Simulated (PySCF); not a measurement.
# PbS (SMILES [S][Pb]) at M06-2X/def2-TZVPP (core potential)

What is the energy change on altering one bond length of PbS at M06-2X/def2-TZVPP (core potential)? The job is set up through a Python script.

Program for the calculation: PySCF 2.14.0.

1 further run of the same task is left out (set aside as unsound or not needed). Runs told in other sessions of the task aren't counted.

**1. The molecule**

The species is PbS (2 atoms), meant as a singlet with charge 0. SMILES: `[S][Pb]`. The bond length is the measured one.

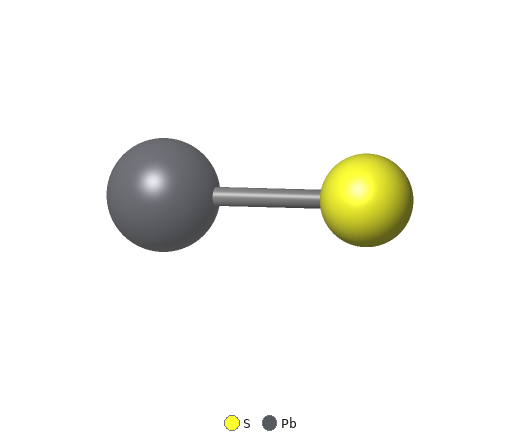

Viewed from a chosen angle; sulfur yellow, lead dark grey.

**2. A single-point energy at M06-2X/def2-TZVPP (core potential)**

Input file calc.py:

```python
from pyscf import gto, dft

mol = gto.M(
    atom=[
    ('S', (0.000000, 0.000000, 0.000000)),
    ('Pb', (0.000000, 0.000000, 2.286863)),
],
    basis='def2-tzvpp',
    max_memory=1860,
    verbose=3,
    ecp={'Pb': 'def2-svp'},
)

calc0 = dft.RKS(mol)
calc0.xc = 'm06-2x'
calc0.grids.level = 5
calc0.conv_tol = 1e-10
calc0.kernel()
if not calc0.converged:
    calc0 = calc0.newton().run(calc0.mo_coeff, calc0.mo_occ)

etot = calc0.e_tot
print(f'total energy: {etot:.8f} hartree')
```

On the command line:

```
$ OMP_NUM_THREADS=1 python calc.py
```

Standard output:

```text
converged SCF energy = -590.972377964961
total energy: -590.97237796 hartree
```

It took 16 s on 1 thread of Arm Neoverse V1, shared host; peak memory 0.49 GiB.

**3. The distorted shape, same level**

Input file input.py:

```python
from pyscf import gto, dft

mol = gto.Mole()
mol.atom = '''
S    0.000000   0.000000  -0.343037
Pb   0.000000   0.000000   2.286863
'''
mol.verbose = 3
mol.charge = 0
mol.basis = 'def2-tzvpp'
mol.ecp = {'Pb': 'def2-svp'}
mol.max_memory = 1860
mol.build()

mf = dft.RKS(mol, xc='m06-2x')
mf.grids.level = 5
mf.conv_tol = 1e-10
mf.kernel()
if not mf.converged:
    mf = mf.newton().run(mf.mo_coeff, mf.mo_occ)

energy = mf.e_tot
print('E = %.10f Eh' % energy)
```

On the command line:

```
$ OMP_NUM_THREADS=1 python input.py
```

Standard output:

```text
converged SCF energy = -590.940694891423
E = -590.9406948914 Eh
```

It took 19 s on 1 thread of Arm Neoverse V1, shared host; peak memory 0.49 GiB.

**4. Summary of results**

Level: M06-2X/def2-TZVPP (core potential).

```
                                                          quantity          value
                                         first shape: total energy  -590.97238 Eh
                                        first shape: dipole moment         4.65 D
                                          first shape: HOMO energy       -7.82 eV
                                          first shape: LUMO energy       -1.61 eV
                                        first shape: HOMO–LUMO gap        6.21 eV
                                     distorted shape: total energy  -590.94069 Eh
                                    distorted shape: dipole moment         6.52 D
                                      distorted shape: HOMO energy       -7.07 eV
                                      distorted shape: LUMO energy       -2.24 eV
                                    distorted shape: HOMO–LUMO gap        4.84 eV
energy change with the S1–Pb2 bond stretched from 2.287 to 2.630 Å       0.862 eV
```

What this shows: With the S1–Pb2 bond stretched from 2.287 to 2.630 Å the energy rises by 0.86 eV (19.9 kcal/mol). The first shape isn't relaxed at this level, so the change isn't measured from a minimum.
